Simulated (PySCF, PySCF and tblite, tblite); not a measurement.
# C₆H₁₁N: a scan of pyramidal angle, part 4 of 4

PySCF and tblite. Atoms count from 0. The steps go on from the part before.

## 17. Couplings, coordinate held at 38.4: B3LYP/pcJ-1+6-31G*

The job: settings as JSON, then the geometry in Å.

```
{"job": {"kind": "j", "xc": "B3LYP", "basis": {"default": "6-31G*", "H": "pcJ-1", "N": "pcJ-1"}, "nuclei": ["H", "N"], "every": 2, "pop": false}, "charge": 0, "multiplicity": 1}
C     -3.008613    -0.295962    -0.456316
C     -1.876309     0.312472    -0.158624
C     -1.044387     0.006974     1.046517
C      0.321485    -0.520404     0.632887
N      1.457996    -0.410150     1.474441
C      1.438034     0.440742     0.338458
C      2.456525     0.174358    -0.741791
H     -3.421206    -1.063185     0.178812
H     -3.574229    -0.052620    -1.339543
H     -1.474588     1.075553    -0.812849
H     -1.547838    -0.735552     1.671009
H     -0.909032     0.918343     1.637561
H      0.276363    -1.446753     0.065553
H      1.537580    -0.211865     2.455103
H      1.204526     1.499850     0.471996
H      2.671878    -0.888818    -0.789615
H      2.076566     0.506603    -1.705809
H      3.381456     0.706907    -0.529434
```

Standard output:

```text
coarse grid: 14400 points
cycle   1  E = -289.9263255937  dE =  8.786e-01  |g| = 5.160e-01  |ddm| = 3.486e+00
cycle   2  E = -289.9123423010  dE =  1.398e-02  |g| = 5.832e-01  |ddm| = 1.074e+00
cycle   3  E = -289.9971079322  dE = -8.477e-02  |g| = 6.021e-02  |ddm| = 5.677e-01
cycle   4  E = -289.9975378216  dE = -4.299e-04  |g| = 3.691e-02  |ddm| = 7.035e-02
cycle   5  E = -289.9978307859  dE = -2.930e-04  |g| = 5.991e-03  |ddm| = 3.407e-02
cycle   6  E = -289.9978362209  dE = -5.435e-06  |g| = 3.382e-03  |ddm| = 7.415e-03
cycle   7  E = -289.9978392118  dE = -2.991e-06  |g| = 4.795e-04  |ddm| = 3.068e-03
final grid: 137336 points
cycle   8  E = -289.9560704161  dE = -5.507e-05  |g| = 7.221e-03  |ddm| = 2.744e-02
cycle   9  E = -289.9560670894  dE =  3.327e-06  |g| = 8.066e-03  |ddm| = 1.408e-02
cycle  10  E = -289.9560843013  dE = -1.721e-05  |g| = 3.967e-04  |ddm| = 7.694e-03
cycle  11  E = -289.9560843223  dE = -2.102e-08  |g| = 2.695e-04  |ddm| = 6.344e-04
cycle  12  E = -289.9560843399  dE = -1.765e-08  |g| = 6.239e-05  |ddm| = 2.634e-04
cycle  13  E = -289.9560843408  dE = -8.581e-10  |g| = 2.286e-05  |ddm| = 6.781e-05
converged SCF energy = -289.9560843408

Indirect spin-spin couplings (Hz)
  i      j    bonds     total        FC       PSO       DSO        SD
  4 N    9 H    4      0.163     0.091    -0.045     0.100     0.017
  4 N   10 H    3     -0.418    -0.405    -0.042     0.054    -0.025
  4 N   11 H    3     -0.635    -0.672     0.003    -0.011     0.045
  4 N   12 H    2     -8.234    -8.208    -0.202     0.092     0.084
  4 N   13 H    1    -93.579   -90.388    -2.315    -0.395    -0.481
  4 N   14 H    2      0.833     0.844    -0.152     0.147    -0.005
  4 N   15 H    3     -1.567    -1.542     0.011    -0.046     0.010
  4 N   16 H    3     -7.892    -8.032    -0.055     0.191     0.003
  4 N   17 H    3     -0.239    -0.275    -0.009     0.064    -0.019
  7 H    8 H    2      0.185     0.909     2.846    -3.570         -
  7 H    9 H    3     16.064    17.700     1.679    -3.315         -
  7 H   11 H    4     -3.051    -2.618     0.725    -1.158         -
  7 H   14 H    6     -0.214     0.061     0.540    -0.815         -
  7 H   16 H    7     -0.175    -0.001     0.318    -0.492         -
  7 H   17 H    7     -0.228     0.003     0.540    -0.771         -
  8 H    9 H    3     10.915    11.465     0.132    -0.682         -
  8 H   10 H    4     -0.777    -0.107     1.003    -1.673         -
  8 H   11 H    4     -2.791    -2.207     1.031    -1.614         -
  8 H   12 H    5     -0.173     0.067     0.366    -0.606         -
  8 H   13 H    6     -0.240     0.021     0.752    -1.013         -
  8 H   14 H    6     -0.166     0.037     0.367    -0.571         -
  8 H   17 H    7     -0.196     0.004     0.453    -0.653         -
  9 H   10 H    3     10.603    11.582     1.845    -2.824         -
  9 H   11 H    3      4.418     4.465     0.313    -0.361         -
  9 H   12 H    4     -0.278    -0.148     0.316    -0.445         -
  9 H   13 H    5     -0.223    -0.011     0.951    -1.164         -
  9 H   14 H    5      0.430     0.034    -0.925     1.321         -
  9 H   16 H    6      0.288     0.020    -0.684     0.952         -
 10 H   11 H    2    -13.024   -12.719     1.693    -1.998         -
 10 H   12 H    3      3.358     3.415     0.179    -0.235         -
 10 H   13 H    4      0.296     0.336     0.181    -0.221         -
 10 H   14 H    4     -0.819    -0.381     0.984    -1.422         -
 10 H   15 H    5     -0.260    -0.038     0.674    -0.896         -
 10 H   17 H    5      0.698     1.023     0.918    -1.243         -
 11 H   12 H    3      9.346    10.215     1.828    -2.696         -
 11 H   14 H    4      0.392    -0.169    -1.281     1.842         -
 11 H   17 H    5     -0.210    -0.004     0.625    -0.831         -
 12 H   13 H    3      2.887     3.189     2.893    -3.195         -
 12 H   14 H    3     -0.160     0.659     1.867    -2.685         -
 12 H   15 H    4      0.275    -0.144    -1.017     1.435         -
 12 H   16 H    4     -0.233    -0.155     0.020    -0.099         -
 12 H   17 H    4     -1.073    -0.608     1.057    -1.522         -
 13 H   14 H    3      7.085     7.224     1.132    -1.271         -
 13 H   15 H    4     -0.380    -0.268     1.697    -1.809         -
 13 H   16 H    4      1.865     2.297     1.832    -2.265         -
 13 H   17 H    4      0.172     0.364     0.992    -1.184         -
 14 H   15 H    3     10.215    11.148     1.891    -2.824         -
 14 H   16 H    3      1.149     1.320     0.345    -0.516         -
 14 H   17 H    3      3.166     3.320     0.294    -0.447         -
 15 H   16 H    2    -13.679   -13.115     2.092    -2.656         -
 15 H   17 H    2    -14.220   -13.671     2.072    -2.620         -
 16 H   17 H    2    -13.928   -13.422     2.215    -2.721         -
```

Run time: 44 s. Hardware: 1 thread of Arm Neoverse V1, shared host; peak memory 0.99 GiB.

This run: HOMO -6.02 eV, LUMO 0.56 eV; dipole 1.09 D.

## 18. Couplings, coordinate held at -38.5: B3LYP/pcJ-1+6-31G*

The job: settings as JSON, then the geometry in Å.

```
{"job": {"kind": "j", "xc": "B3LYP", "basis": {"default": "6-31G*", "H": "pcJ-1", "N": "pcJ-1"}, "nuclei": ["H", "N"], "every": 2, "pop": false}, "charge": 0, "multiplicity": 1}
C     -3.024004    -0.312346    -0.485258
C     -1.888249     0.290447    -0.189658
C     -1.091737     0.043544     1.052084
C      0.305272    -0.435130     0.704682
N      1.344945    -0.128268     1.619789
C      1.405025     0.529259     0.362569
C      2.435312     0.169224    -0.684347
H     -3.471715    -1.033476     0.179174
H     -3.560693    -0.108067    -1.396212
H     -1.458070     1.010569    -0.873626
H     -1.589372    -0.699437     1.678747
H     -0.997196     0.969227     1.624139
H      0.318680    -1.390531     0.175531
H      2.008434    -0.713828     2.093137
H      1.185132     1.592878     0.417796
H      2.634096    -0.900863    -0.676932
H      2.080091     0.449013    -1.674376
H      3.369244     0.695648    -0.491955
```

Standard output:

```text
coarse grid: 14400 points
cycle   1  E = -289.9274391365  dE =  8.775e-01  |g| = 5.114e-01  |ddm| = 3.491e+00
cycle   2  E = -289.9161132909  dE =  1.133e-02  |g| = 5.703e-01  |ddm| = 1.055e+00
cycle   3  E = -289.9971697410  dE = -8.106e-02  |g| = 5.924e-02  |ddm| = 5.514e-01
cycle   4  E = -289.9975987835  dE = -4.290e-04  |g| = 3.453e-02  |ddm| = 6.736e-02
cycle   5  E = -289.9978509153  dE = -2.521e-04  |g| = 5.318e-03  |ddm| = 3.278e-02
cycle   6  E = -289.9978560810  dE = -5.166e-06  |g| = 1.869e-03  |ddm| = 6.364e-03
final grid: 137336 points
cycle   7  E = -289.9561160579  dE = -5.183e-05  |g| = 8.259e-03  |ddm| = 2.831e-02
cycle   8  E = -289.9561037942  dE =  1.226e-05  |g| = 1.071e-02  |ddm| = 1.794e-02
cycle   9  E = -289.9561334323  dE = -2.964e-05  |g| = 1.800e-03  |ddm| = 1.077e-02
cycle  10  E = -289.9561342666  dE = -8.343e-07  |g| = 2.916e-04  |ddm| = 1.640e-03
cycle  11  E = -289.9561342852  dE = -1.867e-08  |g| = 1.061e-04  |ddm| = 3.069e-04
cycle  12  E = -289.9561342879  dE = -2.660e-09  |g| = 1.984e-05  |ddm| = 1.135e-04
cycle  13  E = -289.9561342880  dE = -8.595e-11  |g| = 7.041e-06  |ddm| = 2.547e-05
converged SCF energy = -289.9561342880

Indirect spin-spin couplings (Hz)
  i      j    bonds     total        FC       PSO       DSO        SD
  4 N    8 H    5     -0.278    -0.314    -0.071     0.103     0.004
  4 N   10 H    3     -0.026    -0.057     0.002     0.045    -0.015
  4 N   11 H    3     -1.533    -1.496     0.020    -0.069     0.013
  4 N   12 H    2      0.861     0.873    -0.149     0.145    -0.008
  4 N   13 H    1    -93.773   -90.589    -2.313    -0.395    -0.477
  4 N   14 H    2     -7.935    -7.916    -0.202     0.092     0.092
  4 N   15 H    3     -0.876    -0.928     0.004     0.010     0.038
  4 N   16 H    3     -2.739    -2.899    -0.022     0.199    -0.016
  4 N   17 H    3     -0.534    -0.526    -0.054     0.074    -0.029
  7 H    8 H    2      0.271     0.985     2.849    -3.564         -
  7 H    9 H    3     16.142    17.781     1.674    -3.312         -
  7 H   11 H    4     -3.304    -2.893     0.687    -1.099         -
  7 H   13 H    6     -0.222    -0.074     0.618    -0.767         -
  7 H   14 H    6     -0.244     0.029     0.543    -0.816         -
  7 H   16 H    7     -0.176     0.001     0.322    -0.499         -
  7 H   17 H    7     -0.233    -0.001     0.539    -0.772         -
  8 H    9 H    3     11.039    11.590     0.118    -0.669         -
  8 H   10 H    4     -0.782    -0.112     1.002    -1.672         -
  8 H   11 H    4     -3.105    -2.523     1.026    -1.608         -
  8 H   12 H    5     -0.188     0.054     0.376    -0.617         -
  8 H   13 H    6     -0.218     0.021     0.809    -1.049         -
  8 H   14 H    6     -0.179     0.016     0.357    -0.552         -
  8 H   17 H    7     -0.203    -0.002     0.451    -0.652         -
  9 H   10 H    3     10.740    11.719     1.848    -2.826         -
  9 H   11 H    3      4.039     4.108     0.374    -0.442         -
  9 H   12 H    4     -0.226    -0.116     0.270    -0.380         -
  9 H   14 H    5      0.441     0.039    -0.928     1.330         -
  9 H   16 H    6      0.294     0.018    -0.704     0.980         -
 10 H   11 H    2    -13.895   -13.581     1.693    -2.008         -
 10 H   12 H    3      3.285     3.318     0.169    -0.202         -
 10 H   14 H    4     -1.020    -0.575     1.035    -1.480         -
 10 H   15 H    5     -0.224    -0.013     0.630    -0.841         -
 10 H   17 H    5      0.693     1.019     0.919    -1.245         -
 11 H   12 H    3      8.777     9.640     1.838    -2.701         -
 11 H   13 H    4     -0.371    -0.319     1.655    -1.707         -
 11 H   14 H    4      0.317    -0.178    -1.126     1.621         -
 11 H   17 H    5     -0.249    -0.032     0.671    -0.889         -
 12 H   13 H    3      6.980     7.116     1.116    -1.252         -
 12 H   14 H    3     -0.142     0.677     1.872    -2.692         -
 12 H   15 H    4      0.331    -0.148    -1.165     1.644         -
 12 H   16 H    4     -0.376    -0.294    -0.003    -0.079         -
 12 H   17 H    4     -0.784    -0.321     1.012    -1.475         -
 13 H   14 H    3      2.895     3.205     2.928    -3.238         -
 13 H   15 H    4     -0.196    -0.277    -0.343     0.424         -
 13 H   16 H    4     -1.439    -0.935     1.438    -1.942         -
 13 H   17 H    4      0.335     0.448     0.301    -0.414         -
 14 H   15 H    3     11.099    12.037     1.881    -2.819         -
 14 H   16 H    3      1.293     1.463     0.349    -0.518         -
 14 H   17 H    3      3.274     3.448     0.305    -0.478         -
 15 H   16 H    2    -14.427   -13.890     2.055    -2.592         -
 15 H   17 H    2    -13.637   -13.102     2.075    -2.609         -
 16 H   17 H    2    -14.364   -13.858     2.198    -2.705         -
```

It took 44 s on 1 thread of Arm Neoverse V1, shared host; peak memory 0.99 GiB.

In short: HOMO -6.03 eV, LUMO 0.65 eV; dipole 1.18 D.

## 19. The scan in numbers

The job: settings as JSON, then the geometry in Å.

```
{"job": {"smiles": "C=CC[C@@H]1N[C@H]1C", "charge": 0, "mult": 1, "motion": "pyramidal angle", "what": "nitrogen in a small ring", "atoms": [4], "drives": [{"terms": [["t", [13, 3, 5, 4], 0.3333333333333333], ["t", [3, 5, 13, 4], 0.3333333333333333], ["t", [5, 13, 3, 4], 0.3333333333333333]], "values": [-1.3, -1, -0.7, -0.35, 0, 0.35, 0.7, 1, 1.3], "scaled": true}], "study": "scan", "seed": 566, "jobs": [{"kind": "nmr", "xc": "PBE0", "basis": "pcSseg-1", "solvent": "chloroform", "every": 1}, {"kind": "j", "xc": "B3LYP", "basis": {"default": "6-31G*", "H": "pcJ-1", "N": "pcJ-1"}, "nuclei": ["H", "N"], "every": 2}], "xc": "PBE0", "basis": "pcSseg-1", "kind": "scan"}, "charge": 0, "multiplicity": 1}
C     -3.022543    -0.312251    -0.484617
C     -1.883728     0.287096    -0.193886
C     -1.095591     0.053226     1.056443
C      0.304867    -0.422752     0.728454
N      1.346891    -0.079332     1.674822
C      1.374855     0.534486     0.363894
C      2.434912     0.168295    -0.644750
H     -3.474560    -1.024625     0.186406
H     -3.556977    -0.114124    -1.398223
H     -1.447120     0.997094    -0.884635
H     -1.596082    -0.684770     1.686572
H     -1.010162     0.984443     1.621400
H      0.335411    -1.403516     0.256557
H      2.047229    -0.802713     1.805423
H      1.128849     1.591876     0.389552
H      2.636114    -0.901849    -0.621739
H      2.107658     0.436002    -1.647698
H      3.361218     0.699729    -0.431222
```

Standard output:

```text
coordinate    xTB      DFT (kcal/mol)
    57.40    4.437    1.867
    50.70    0.207    0.272
    38.40    4.819    7.267
    19.10   12.210   15.447
     0.00   14.324   17.657
   -19.10   12.211   15.472
   -38.50    4.724    7.197
   -50.70    0.000    0.000
   -57.40    4.182    1.533
```

Shieldings (ppm) of atoms that vary much, hydrogens weighed ten times:

```tsv
coordinate (°)	DFT energy (kcal/mol)	H13	N4	H14	H12	C3
57.4	1.87	32.43	229.6	29.85	30.56	145.9
50.7	0.27	31.38	222.5	29.88	30.52	148.7
38.4	7.27	29.28	221.0	29.70	30.21	149.2
19.1	15.45	27.62	225.9	29.46	29.90	148.6
0.0	17.66	27.21	228.0	29.39	29.80	148.5
-19.1	15.47	27.63	225.9	29.49	29.83	149.1
-38.5	7.20	29.33	220.7	29.84	30.04	150.3
-50.7	0.00	31.53	220.9	30.13	30.19	149.1
-57.4	1.53	32.64	227.1	30.17	30.15	145.6
```

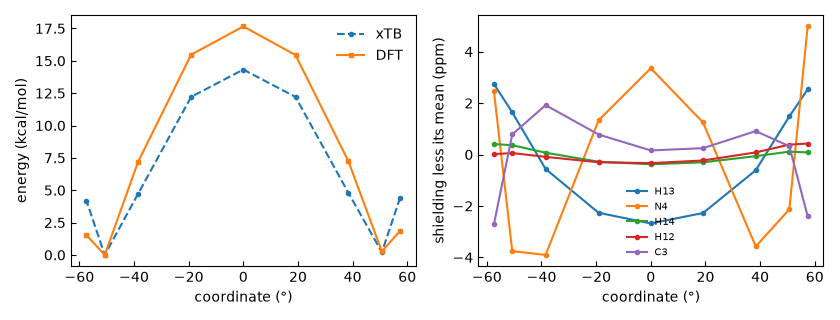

Energy and shieldings along the coordinate.

Couplings (Hz) that vary most:

```tsv
coordinate (°)	N4–H13	H13–H14	H12–H13	N4–H12	N4–H14	N4–H16
57.4	-48.4	9.7	9.2	-8.2	0.2	-5.1
38.4	-93.6	7.1	2.9	-8.2	0.8	-7.9
0.0	-137.4	-2.7	-2.7	-1.0	-0.9	-6.6
-38.5	-93.8	2.9	7.0	0.9	-7.9	-2.7
-57.4	-48.6	9.1	9.7	0.3	-7.9	-0.8
```

## 20. What came out

What follows sums up all 4 parts.

| quantity | value |
| --- | --- |
| energy range along the scan | DFT 17.66, xTB 14.32 kcal/mol |
| range of σ(H13) | 27.21 to 32.64 ppm |

In words: The coupling N4–H13 swings from -137.4 to -48.4 Hz along the coordinate. The DFT energy changes by 17.66 kcal/mol over the points computed, against kT of 0.59 kcal/mol at 298 K.
